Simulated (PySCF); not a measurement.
# C5H4ClO2 (SMILES [CH2]c1coc(O)c1Cl) (doublet): what the fields show

Input

```
{"job": {"kind": "epr", "basis": "pcH-1"}, "charge": 0, "multiplicity": 2}
C     -2.131926    -0.368859    -0.069304
C     -0.809796     0.007228    -0.004548
C     -0.265997     1.276177     0.208652
O      1.089558     1.230167     0.207896
C      1.449044    -0.057154    -0.005287
O      2.753783    -0.353867    -0.046987
C      0.353682    -0.848230    -0.143474
Cl     0.333388    -2.530560    -0.429911
H     -2.393823    -1.394619    -0.242289
H     -2.914667     0.354403     0.051766
H     -0.726078     2.229758     0.359411
H      3.264031     0.454869     0.088047
```

Run with:

```sh
OMP_NUM_THREADS=1 python probes_run.py task.json out
```

Geometry: GFN2-xTB.

Theory: PySCF, UKS B3LYP, pcH-1 on C Cl H O, non-relativistic, mean-field spin-orbit, GIAO.

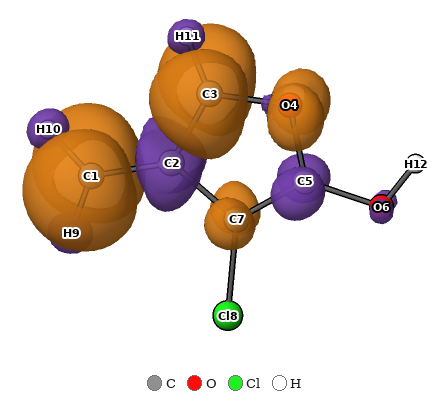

Figure 1. Isosurfaces of the spin density (α minus β) at +0.015 (orange) and −0.015 e/Å³ (purple), seen at a tilt.

Describe the spin distribution.

Answer. The unpaired spin (1 electron) lies mostly on C1 (about 0.5), C3 (about 0.3) and O4 (about 0.1), in electrons by Hirshfeld's partition.

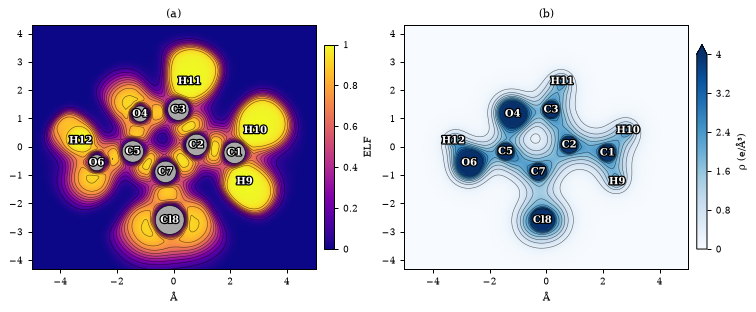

Figure 2. (a) ELF; (b) total electron density on the molecular plane. Grey discs cover the atomic cores in the ELF map.

What does the map show?

Answer. Atoms in the plane: C, O, Cl and H. C–O (1.34 Å): ρ at the midpoint is about 2.4 e/Å³; the ELF peaks at about 0.90 between the atoms: a shared but strongly polarised pair. C–C (1.36 Å): the density is about 2.2 e/Å³ at the midpoint; the ELF peaks at about 0.90 between the atoms, as expected for a covalent bond. C–Cl (1.71 Å): ρ is about 1.5 e/Å³ halfway; the ELF peaks at about 0.90 between the atoms, as expected for a covalent bond. O–H (0.97 Å): ρ at the midpoint is about 3.7 e/Å³; the ELF climbs to about 1 towards the hydrogen, as it does in any bond to H; an ordinary covalent bond to hydrogen. C–C (1.45 Å): ρ is about 1.9 e/Å³ halfway; the ELF peaks at about 0.95 between the atoms, as expected for a covalent bond. The ELF also peaks beside Cl8, O6 and O4, away from the bonds: non-bonding electrons, paired or unpaired.

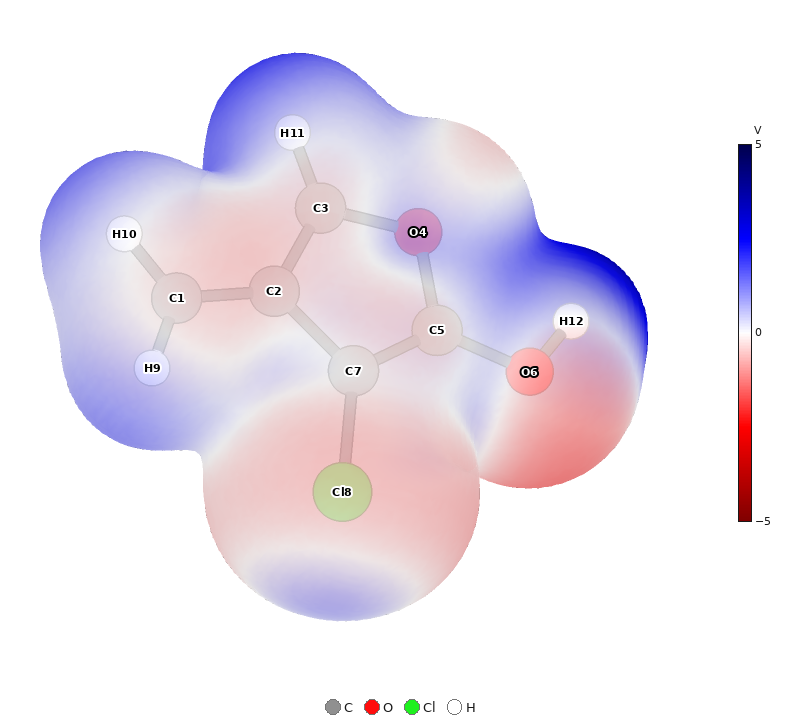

Figure 3. The electrostatic potential painted on the density surface at 0.004 e/bohr³, seen at a tilt; the colour scale runs from red (negative) to blue (positive).

Which sites attract a positive test charge, and which a negative one?

Answer. A positive charge is drawn to the negative regions and a negative charge to the positive ones. The most negative region (about −1.2 V, or −28 kcal/mol for a unit charge) lies over O6, the most positive (about +4.0 V, or +92 kcal/mol for a unit charge) over H12. Cl8 shows a σ-hole: about +0.8 V, or +18 kcal/mol for a unit charge at the tip opposite its bond, against about −0.5 V, or −12 kcal/mol for a unit charge on its flanks. O6 is a likely acceptor of a hydrogen bond.

Time and hardware: the PySCF run behind this (12 atoms in its input) needed 76 s on one thread of Intel Xeon at 2.7 GHz, with a peak memory of 0.9 GiB. The host was shared, so the time is rough.
